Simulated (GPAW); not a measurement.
# B/Ru(0001) in an electric field, part 2 of 2

How does B/Ru(0001) screen a perpendicular field?

GPAW 26.7.0; GPAW, PAW setups; slab in vacuum, relaxation (the session's first sound run).

So far, dipole along the normal (e·Å): step 2 (relaxing the atoms) 0.0352; step 3 (plane waves, PBE) 0.0353; step 4 (In a field) -0.0419.

## (5) In a field

Contents of run.py:

```python
import json
import numpy as np
from ase import Atoms
from gpaw import GPAW, PW
from gpaw.external import ConstantElectricField

slab = Atoms(
    ['Ru', 'Ru', 'Ru', 'Ru', 'B'],
    positions=[
        [2.70000, 1.55885, 9.00000],
        [0.00000, 0.00000, 11.13840],
        [2.70000, 1.55885, 13.24533],
        [0.00000, -0.00000, 15.59152],
        [1.35000, 0.77942, 16.87624]],
    cell=[[2.7, 0.0, 0.0], [1.35, 2.33827, 0.0], [0.0, 0.0, 26.10635]],
    pbc=[True, True, False])

slab.calc = GPAW(mode=PW(500), xc='PBE', kpts={'size': (13, 13, 1), 'gamma': True},
                 occupations={'name': 'fermi-dirac', 'width': 0.1}, nbands='200%',
                 convergence={'density': 1e-05}, maxiter=200,
                 poissonsolver={'dipolelayer': 'xy'},
                 external=ConstantElectricField(-0.1, [0, 0, 1]),
                 symmetry={'tolerance': 1e-3}, txt='slab.txt')
result = {}
energy = slab.get_potential_energy()
fermi = slab.calc.get_fermi_level()
v = slab.calc.get_electrostatic_potential().mean((0, 1)) - fermi
n = slab.calc.get_pseudo_density().mean((0, 1))
L = slab.cell[2, 2]
z = np.arange(len(v)) * L / len(v)
low, high = slab.positions[:, 2].min(), slab.positions[:, 2].max()
below, above = np.interp([low - 6.8, high + 6.8], z, v)
slopes = [np.interp(x, z, np.gradient(v, z)) for x in (low - 6.8, high + 6.8)]
eps = np.array([[slab.calc.get_eigenvalues(k, s) for k in range(len(slab.calc.get_ibz_k_points()))]
                for s in range(slab.calc.get_number_of_spins())]) - fermi
top, bottom = eps[eps < 0].max(), eps[eps > 0].min()
dipole = slab.get_dipole_moment()[2]
print(f'energy {energy:.4f} eV, Fermi level {fermi:.4f} eV, dipole {dipole:.5f} e A')
print(f'potential 6.8 A off the faces, from the Fermi level: lower {below:.4f} eV, upper {above:.4f} eV')
print(f'slope of the potential there: lower {slopes[0]:.5f}, upper {slopes[1]:.5f} eV/A')
print(f'nearest levels on the mesh: {top:.4f} and {bottom:.4f} eV')
print('magnetic moment', round(slab.get_magnetic_moment(), 3))
result.update(energy=energy, fermi=fermi, dipole=dipole, below=below, above=above, slopes=slopes, edges=[top, bottom],
              z=z.tolist(), v=v.tolist(), n=n.tolist(), positions=slab.positions.tolist(),
              forces=slab.get_forces(apply_constraint=False).tolist(), moments=slab.get_magnetic_moments().tolist())
json.dump(result, open('result.json', 'w'))
```

On the command line:

```sh
OMP_NUM_THREADS=1 OPENBLAS_NUM_THREADS=1 python run.py
```

The program printed:

```text
energy -41.5291 eV, Fermi level 2.0834 eV, dipole -0.00331 e A
potential 6.8 A off the faces, from the Fermi level: lower 4.4675 eV, upper 4.5622 eV
slope of the potential there: lower 0.00001, upper 0.00004 eV/A
nearest levels on the mesh: -0.0527 and 0.0138 eV
magnetic moment 0.0
```

The job ended after 8.6 min (1 thread of AMD EPYC 7B13 (Zen 3), shared host; peak memory 0.71 GiB).

Numbers from this step:

| Item | Value |
| --- | --- |
| dipole along the normal | -0.003306 e·Å |
| levels nearest the Fermi level on the mesh | -0.05274, 0.01377 eV from the Fermi level |
| potential below the slab, the applied field's own ramp left out | 4.468 eV from the Fermi level |
| potential above the slab, the applied field's own ramp left out | 4.562 eV from the Fermi level |

The electrostatic potential energy of an electron (without an applied field's), less the Fermi level, planar mean oscillates, so the rows of the table below give means over windows of 2.13 Å about each position, cut where the curve ends. Its maxima inside the range that stand out by 2 % of the span (Å: eV): 10.1: -2.17, 12.2: -2.40, 14.4: -0.208, 16.4: -8.59. Its minima: 9.0: -28.4, 11.1: -28.7, 13.2: -28.2, 15.6: -28.3, 16.8: -13.1.

Table of electrostatic potential energy of an electron (without an applied field's), less the Fermi level, planar mean by z; means over each step:

| z (Å) | electrostatic potential energy of an electron (without an applied field's), less the Fermi level, planar mean (eV) |
| --- | --- |
| 1.06 | 4.47 |
| 3.19 | 4.47 |
| 5.32 | 4.45 |
| 7.46 | 0.950 |
| 9.58 | -13.7 |
| 11.71 | -14.0 |
| 13.84 | -12.2 |
| 15.97 | -16.3 |
| 18.11 | 1.55 |
| 20.23 | 4.55 |
| 22.36 | 4.56 |
| 24.50 | 4.56 |

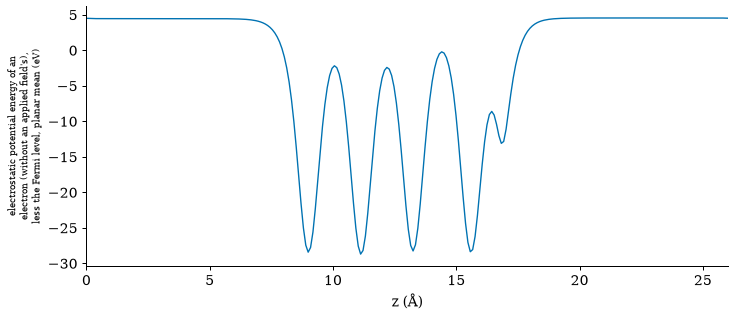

Electrostatic potential energy of an electron (without an applied field's), less the Fermi level, planar mean, plotted against z.

Force by atom:

| atom | x (eV/Å) | y (eV/Å) | z (eV/Å) | size |
| --- | --- | --- | --- | --- |
| Ru1 | 0.000 | 0.000 | 0.623 | 0.623 |
| Ru2 | 0.000 | 0.000 | -0.616 | 0.616 |
| Ru3 | 0.000 | 0.000 | -0.017 | 0.017 |
| Ru4 | 0.000 | 0.000 | 0.012 | 0.012 |
| B5 | 0.000 | 0.000 | -0.001 | 0.001 |

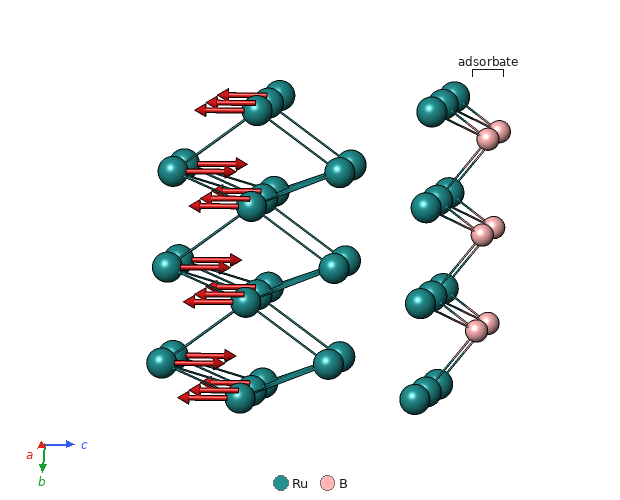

Force as arrows, the longest 0.623 eV/Å. Bonds to atoms that aren't drawn are left out. 2×3×1 cells are drawn. Some periodic images of atoms are drawn too.

The dipole is now -0.00331 e Å, against 0.035 in the run without a field.

## (6) In a field

Edit run.py of step 5 so:

```diff
@@ -21,3 +21,3 @@
                  poissonsolver={'dipolelayer': 'xy'},
-                 external=ConstantElectricField(-0.1, [0, 0, 1]),
+                 external=ConstantElectricField(-0.05, [0, 0, 1]),
                  symmetry={'tolerance': 1e-3}, txt='slab.txt')
```

The program printed:

```text
energy -41.5295 eV, Fermi level 2.0740 eV, dipole 0.01600 e A
potential 6.8 A off the faces, from the Fermi level: lower 4.7603 eV, upper 4.3016 eV
slope of the potential there: lower 0.00001, upper 0.00003 eV/A
nearest levels on the mesh: -0.0527 and 0.0138 eV
magnetic moment 0.0
```

Wall time 8.3 min (1 thread); peak memory 0.71 GiB.

The electrostatic potential energy of an electron (without an applied field's), less the Fermi level, planar mean oscillates, so the rows of the table below give means over windows of 2.13 Å about each position, cut where the curve ends. Its maxima inside the range that stand out by 2 % of the span (Å: eV): 10.1: -2.02, 12.2: -2.36, 14.4: -0.276, 16.4: -8.76. Its minima: 9.0: -28.2, 11.1: -28.6, 13.2: -28.2, 15.6: -28.5, 16.8: -13.3.

Table of electrostatic potential energy of an electron (without an applied field's), less the Fermi level, planar mean by z; means over each step:

| z (Å) | electrostatic potential energy of an electron (without an applied field's), less the Fermi level, planar mean (eV) |
| --- | --- |
| 1.06 | 4.74 |
| 3.19 | 4.76 |
| 5.32 | 4.74 |
| 7.46 | 1.22 |
| 9.58 | -13.5 |
| 11.71 | -14.0 |
| 13.84 | -12.2 |
| 15.97 | -16.5 |
| 18.11 | 1.31 |
| 20.23 | 4.29 |
| 22.36 | 4.30 |
| 24.50 | 4.30 |

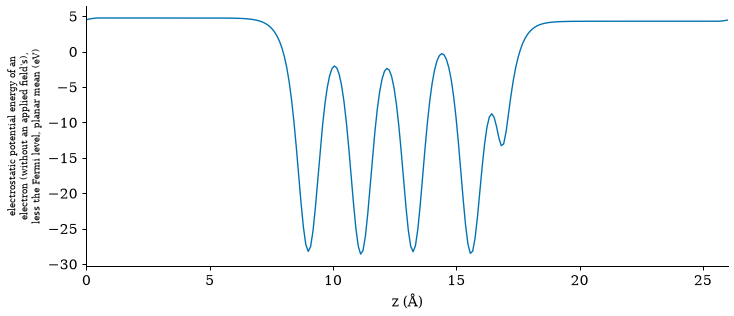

Electrostatic potential energy of an electron (without an applied field's), less the Fermi level, planar mean against z.

## (7) Field on

Edit run.py of step 6 so:

```diff
@@ -21,3 +21,3 @@
                  poissonsolver={'dipolelayer': 'xy'},
-                 external=ConstantElectricField(-0.05, [0, 0, 1]),
+                 external=ConstantElectricField(0.05, [0, 0, 1]),
                  symmetry={'tolerance': 1e-3}, txt='slab.txt')
```

The program printed:

```text
energy -41.5333 eV, Fermi level 2.0541 eV, dipole 0.05452 e A
potential 6.8 A off the faces, from the Fermi level: lower 5.3465 eV, upper 3.7837 eV
slope of the potential there: lower 0.00001, upper 0.00003 eV/A
nearest levels on the mesh: -0.0523 and 0.0139 eV
magnetic moment 0.0
```

The job ended after 8.4 min (1 thread; peak memory 0.71 GiB).

The electrostatic potential energy of an electron (without an applied field's), less the Fermi level, planar mean oscillates, so the rows of the table below give means over windows of 2.13 Å about each position, cut where the curve ends. Its maxima inside the range that stand out by 2 % of the span (Å: eV): 3.0: 5.35, 10.1: -1.72, 12.2: -2.27, 14.4: -0.410, 16.4: -9.10. Its minima: 9.0: -27.8, 11.1: -28.4, 13.2: -28.3, 15.6: -28.7, 16.8: -13.7.

Electrostatic potential energy of an electron (without an applied field's), less the Fermi level, planar mean against z; means over each step:

| z (Å) | electrostatic potential energy of an electron (without an applied field's), less the Fermi level, planar mean (eV) |
| --- | --- |
| 1.06 | 5.28 |
| 3.19 | 5.35 |
| 5.32 | 5.33 |
| 7.46 | 1.76 |
| 9.58 | -13.2 |
| 11.71 | -13.8 |
| 13.84 | -12.3 |
| 15.97 | -16.8 |
| 18.11 | 0.834 |
| 20.23 | 3.77 |
| 22.36 | 3.78 |
| 24.50 | 3.78 |

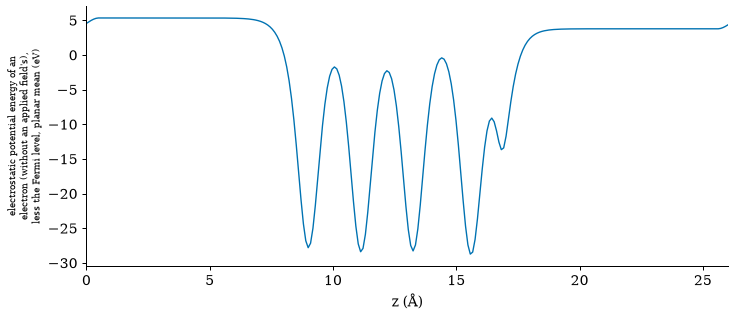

Electrostatic potential energy of an electron (without an applied field's), less the Fermi level, planar mean against z.

## (8) In a field

Edit run.py of step 7 so:

```diff
@@ -21,3 +21,3 @@
                  poissonsolver={'dipolelayer': 'xy'},
-                 external=ConstantElectricField(0.05, [0, 0, 1]),
+                 external=ConstantElectricField(0.1, [0, 0, 1]),
                  symmetry={'tolerance': 1e-3}, txt='slab.txt')
```

The program printed:

```text
energy -41.5366 eV, Fermi level 2.0437 eV, dipole 0.07377 e A
potential 6.8 A off the faces, from the Fermi level: lower 5.6403 eV, upper 3.5258 eV
slope of the potential there: lower 0.00001, upper 0.00003 eV/A
nearest levels on the mesh: -0.0521 and 0.0139 eV
magnetic moment 0.0
```

Run time: 8.8 min. Hardware: 1 thread; peak memory 0.71 GiB.

The dipole is now 0.0738 e Å, against 0.035 in the run without a field.

## (9) Field on

Edit run.py of step 8 so:

```diff
@@ -21,3 +21,3 @@
                  poissonsolver={'dipolelayer': 'xy'},
-                 external=ConstantElectricField(0.1, [0, 0, 1]),
+                 external=ConstantElectricField(0.2, [0, 0, 1]),
                  symmetry={'tolerance': 1e-3}, txt='slab.txt')
```

The program printed:

```text
energy -41.5461 eV, Fermi level 2.0218 eV, dipole 0.11231 e A
potential 6.8 A off the faces, from the Fermi level: lower 6.2304 eV, upper 3.0113 eV
slope of the potential there: lower -0.00001, upper 0.00006 eV/A
nearest levels on the mesh: -0.0517 and 0.0141 eV
magnetic moment 0.0
```

Wall time 10 min (1 thread); peak memory 0.71 GiB.

The electrostatic potential energy of an electron (without an applied field's), less the Fermi level, planar mean oscillates, so the rows of the table below give means over windows of 2.18 Å about each position, cut where the curve ends. Its maxima inside the range that stand out by 2 % of the span (Å: eV): 2.3: 6.23, 10.1: -1.27, 12.2: -2.14, 14.4: -0.613, 16.4: -9.61. Its minima: 9.0: -27.2, 11.1: -28.1, 13.2: -28.3, 15.6: -29.1, 16.8: -14.2.

Table of electrostatic potential energy of an electron (without an applied field's), less the Fermi level, planar mean by z; means over each step:

| z (Å) | electrostatic potential energy of an electron (without an applied field's), less the Fermi level, planar mean (eV) |
| --- | --- |
| 1.09 | 6.09 |
| 3.27 | 6.23 |
| 5.45 | 6.20 |
| 7.63 | 0.538 |
| 9.81 | -13.0 |
| 11.99 | -14.0 |
| 14.17 | -11.5 |
| 16.35 | -15.9 |
| 18.53 | 2.00 |
| 20.71 | 3.01 |
| 22.89 | 3.01 |
| 25.07 | 3.10 |

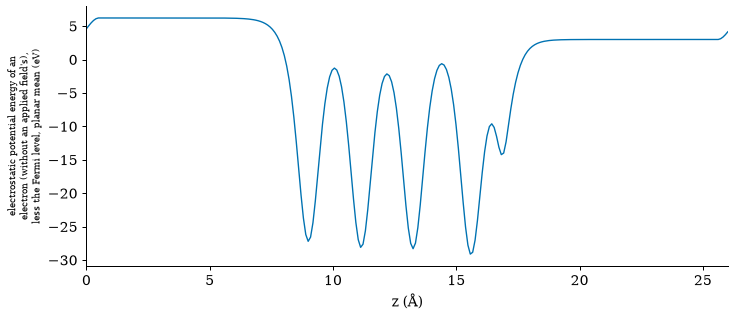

Electrostatic potential energy of an electron (without an applied field's), less the Fermi level, planar mean, plotted against z.

The dipole is now 0.112 e Å, against 0.035 in the run without a field.

## (10) In a field

Edit run.py of step 9 so:

```diff
@@ -21,3 +21,3 @@
                  poissonsolver={'dipolelayer': 'xy'},
-                 external=ConstantElectricField(0.2, [0, 0, 1]),
+                 external=ConstantElectricField(0.3, [0, 0, 1]),
                  symmetry={'tolerance': 1e-3}, txt='slab.txt')
```

The program printed:

```text
energy -41.5595 eV, Fermi level 1.9987 eV, dipole 0.15082 e A
potential 6.8 A off the faces, from the Fermi level: lower 6.8221 eV, upper 2.4994 eV
slope of the potential there: lower 0.00000, upper 0.00003 eV/A
nearest levels on the mesh: -0.0514 and 0.0141 eV
magnetic moment 0.0
```

Run time: 9.2 min. Hardware: 1 thread; peak memory 0.71 GiB.

The electrostatic potential energy of an electron (without an applied field's), less the Fermi level, planar mean oscillates, so the rows of the table below give means over windows of 2.18 Å about each position, cut where the curve ends. Its maxima inside the range that stand out by 2 % of the span (Å: eV): 2.6: 6.82, 10.1: -0.969, 12.2: -2.05, 14.4: -0.748, 16.4: -9.94. Its minima: 9.0: -26.8, 11.1: -27.9, 13.2: -28.3, 15.6: -29.4, 16.8: -14.6.

The electrostatic potential energy of an electron (without an applied field's), less the Fermi level, planar mean by z; means over each step:

| z (Å) | electrostatic potential energy of an electron (without an applied field's), less the Fermi level, planar mean (eV) |
| --- | --- |
| 1.09 | 6.63 |
| 3.27 | 6.82 |
| 5.45 | 6.79 |
| 7.63 | 1.07 |
| 9.81 | -12.6 |
| 11.99 | -13.9 |
| 14.17 | -11.6 |
| 16.35 | -16.2 |
| 18.53 | 1.51 |
| 20.71 | 2.50 |
| 22.89 | 2.50 |
| 25.07 | 2.61 |

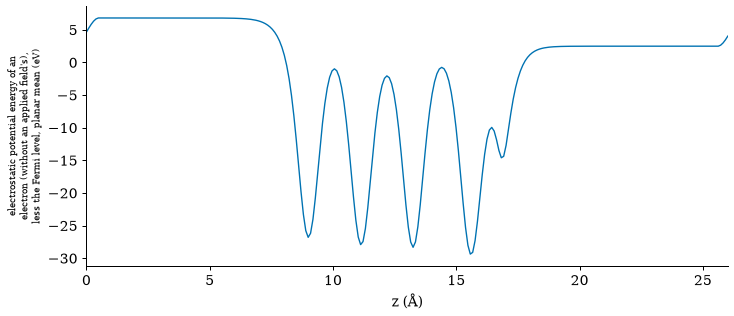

Electrostatic potential energy of an electron (without an applied field's), less the Fermi level, planar mean, plotted against z.

The dipole is now 0.151 e Å, against 0.035 in the run without a field.

## (11) The series

The members are put on one axis.

This step: induced dipole against applied field (GPAW 26.7.0).

Dipole along the normal against field:

| field (V/Å) | dipole along the normal (e·Å) |
| --- | --- |
| -0.200 | -0.0419 |
| -0.100 | -0.00331 |
| -0.050 | 0.0160 |
| 0.000 | 0.0353 |
| 0.050 | 0.0545 |
| 0.100 | 0.0738 |
| 0.200 | 0.112 |
| 0.300 | 0.151 |

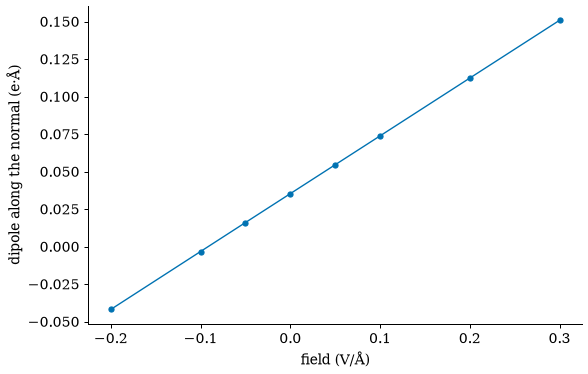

Dipole along the normal, plotted against field.

## (12) A changed run

One more run, with changed settings.

This step: GPAW, PAW setups; slab in vacuum (GPAW 26.7.0).

Edit run.py of step 10 so:

```diff
@@ -4,3 +4,2 @@
 from gpaw import GPAW, PW
-from gpaw.external import ConstantElectricField
 
@@ -18,6 +17,5 @@
 slab.calc = GPAW(mode=PW(500), xc='PBE', kpts={'size': (13, 13, 1), 'gamma': True},
-                 occupations={'name': 'fermi-dirac', 'width': 0.1}, nbands='200%',
-                 convergence={'density': 1e-05}, maxiter=200,
+                 occupations={'name': 'fermi-dirac', 'width': 0.1}, nbands='80%',
+                 convergence={'density': 1e-05}, maxiter=100,
                  poissonsolver={'dipolelayer': 'xy'},
-                 external=ConstantElectricField(0.3, [0, 0, 1]),
                  symmetry={'tolerance': 1e-3}, txt='slab.txt')
```

The program printed:

```text
ValueError: Too few bands!  Electrons: 67.0, bands: 80%
```

It took 0.95 s on 1 thread; peak memory 0.1 GiB.

The input was rejected at the start.

The program's message: “ValueError: Too few bands! Electrons: 67.0, bands: 80%”

The change that led to it: nbands = "80 % of the filled bands".

## (13) What came out

| Item | Value |
| --- | --- |
| work function, upper and lower face | 4.043 and 5.053 eV |
| dipole along the normal | 0.0353 e Å |
| induced dipole per field | 0.385 e Å per V/Å |
| out-of-plane polarisability per area, α/(ε0 A) | 11.0 Å |

**Reading.** The field induces 0.385 e Å per V/Å, a polarisable thickness α/(ε0 A) of 11.0 Å beside 7.88 Å between the outermost nuclei. A perfect conductor would give the distance between its two image planes; a dielectric of thickness t gives t(1 - 1/ε). The two faces differ by 1.0 eV, the step that the slab's dipole makes (e p/(ε0 A) gives 1.0 eV), so the dipole layer is needed. The induced dipole is linear in the field over this range. The cell of 6.31 Å² holds one B, started on one chosen site; other sites and coverages weren't tried. The in-plane lattice was kept as typed, which isn't the functional's own and leaves some strain; spin-orbit coupling and temperature are left out.

[Logs are printed without paths, hosts, clocks, repeated set-up lines and the standing remarks that a program may print on its own settings, such as how far it seeks lower states.]

[Hosts, paths, dates, database ids (printed as entryN), source tags and the programs' standing remarks are cut or masked in the printed files.]
